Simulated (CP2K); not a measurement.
Consider methyl isothiocyanate at its PBE geometry (Å).

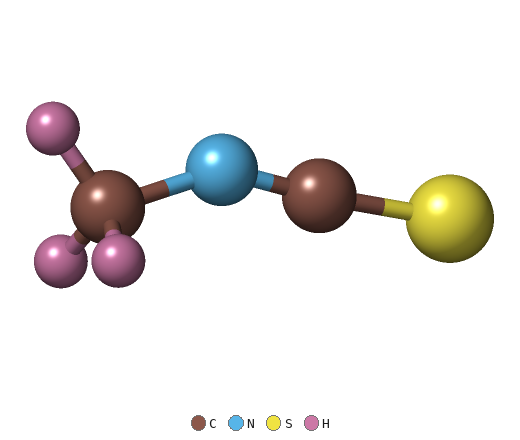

The molecule (carbon brown, nitrogen blue, sulfur yellow, hydrogen pink).

```xyz
7

C    -0.9849   -0.0242    0.0047
N     0.3755    0.4082    0.0154
C     1.5442    0.1305   -0.0025
S     3.1094   -0.1098   -0.0221
H    -1.2016   -0.5898   -0.9134
H    -1.6489    0.8479    0.0427
H    -1.1936   -0.6627    0.8752
```

Method: CP2K XAS_TDP, all-electron GAPW, PBEh(45%), aug-cc-pVDZ, TDA, GW2X-corrected core level, no relativity.

Question: Where do the C K-edge lines lie, and how strong are they?

Leading lines: C1 291.03 eV and C3 288.61 eV. The leading line of an atom is its first one with 35 % of the strongest within 2.5 eV of its lowest line over the strength cut. Core ionisation energies at this level: C1 294.25 and C3 294.81 eV.

The first six lines of each atom with a strength over 0.0015:

```tsv
atom	energy (eV)	states	strength, one atom	above the computed threshold
C1 (bonded to N and 3 H)	291.03	1	0.0158	
	291.75	1	0.0157	
	291.86	1	0.0106	
	292.52	1	0.0255	
	292.95	1	0.0038	
	293.04	1	0.0137	
C3 (bonded to N and S)	288.61	1	0.0662	
	289.22	1	0.0653	
	293.49	1	0.0030	
	294.13	1	0.0072	
	296.34	1	0.0022	yes
	296.61	1	0.0033	yes
```

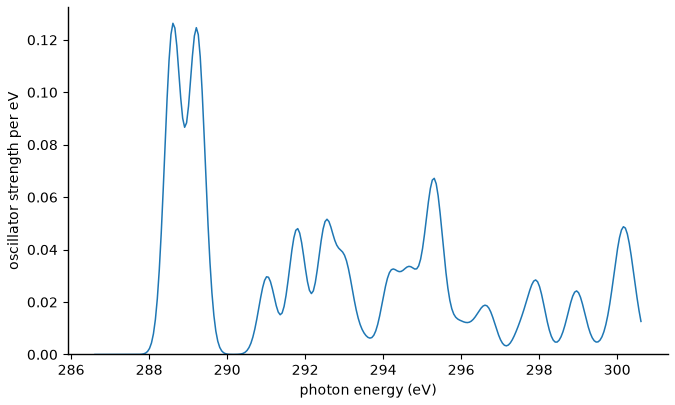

All atoms added, broadened by 0.5 eV.

Lines are vertical, at one geometry, with no vibrational structure. GW2X ionisation energies and lines can be off by 1 to 2 eV either way, and a good line position may hide errors that cancel. These values hold no scalar relativity, about 0.1 eV for C 1s. Rydberg lines, and the discretised continuum above threshold, depend on the basis and the box.

Measured cost: 16 s on 2 threads of Arm Neoverse V2, shared host (CP2K, core-level spectrum, PBEh(45%), all-electron, C2H3NS, 7 atoms, basis aug-cc-pVDZ).

[Banner, clock and machine lines of the logs are left out without a mark of their own.]

[Logs are printed without paths, hosts, clocks, repeated set-up lines and the standing remarks that a program may print on its own settings, such as how far it seeks lower states.]

[Hosts, paths, dates, database ids (printed as entryN), source tags and the programs' standing remarks are cut or masked in the printed files.]
